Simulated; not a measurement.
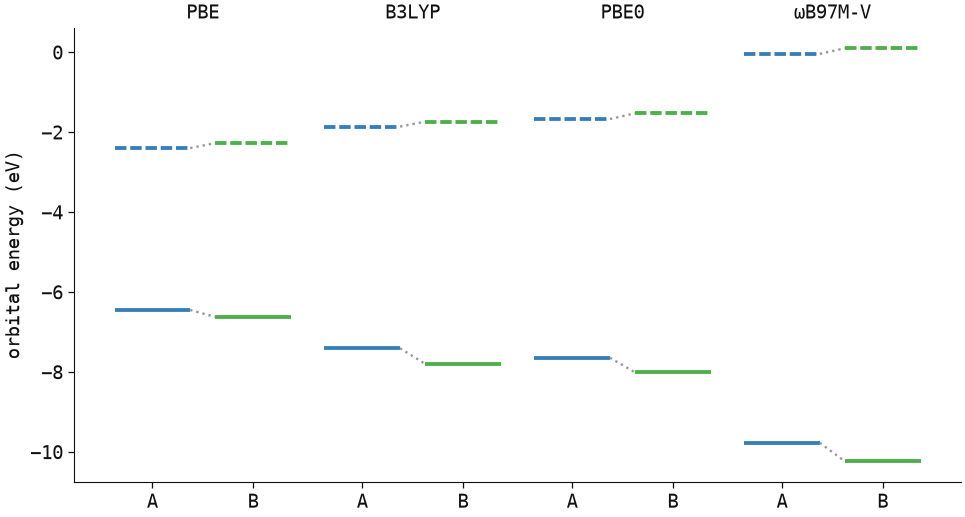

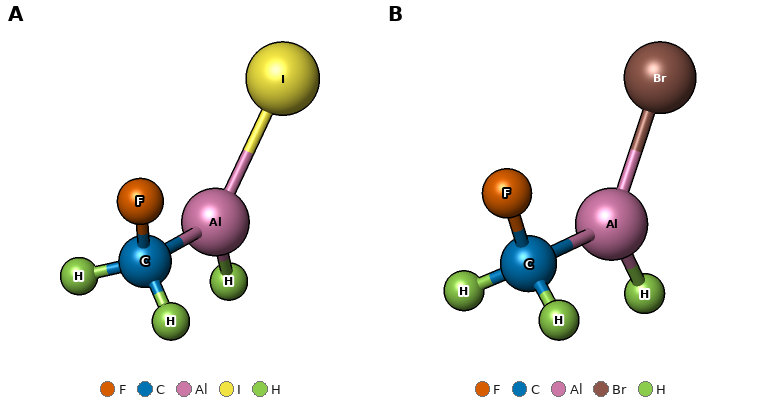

One change: A, CH₃AlFI (SMILES F[CH2][AlH][I]), becomes B, CH₃AlBrF (SMILES F[CH2][AlH][Br]). I on Al is replaced by Br. HOMO (solid) and LUMO (dashed) computed in def2-TZVPP at PBE0-D4/def2-TZVP geometries, both minima by their frequencies, gas phase. Empty levels above zero depend strongly on the basis.

What does the change do to HOMO and LUMO?

Answer. PBE: the HOMO falls by 0.17 eV, the LUMO rises by 0.13 eV, and the separation goes from 4.05 to 4.35 eV. B3LYP: the HOMO falls by 0.39 eV, the LUMO rises by 0.12 eV, and the separation goes from 5.55 to 6.06 eV. PBE0: the HOMO falls by 0.37 eV, the LUMO rises by 0.14 eV, and the separation goes from 5.97 to 6.48 eV. ωB97M-V: the HOMO falls by 0.47 eV, the LUMO rises by 0.14 eV, and the separation goes from 9.73 to 10.34 eV.

Do the functionals agree on the effect?

Answer. They agree on the direction for both levels; the HOMO shift lies between −0.47 and −0.17 eV and the LUMO shift between 0.12 and 0.14 eV, while the separations themselves differ by up to 6.0 eV between functionals.

Known limits of this run: core potentials past krypton; spin-orbit coupling is left out, and with I it can shift these values; one conformer of each flexible molecule.
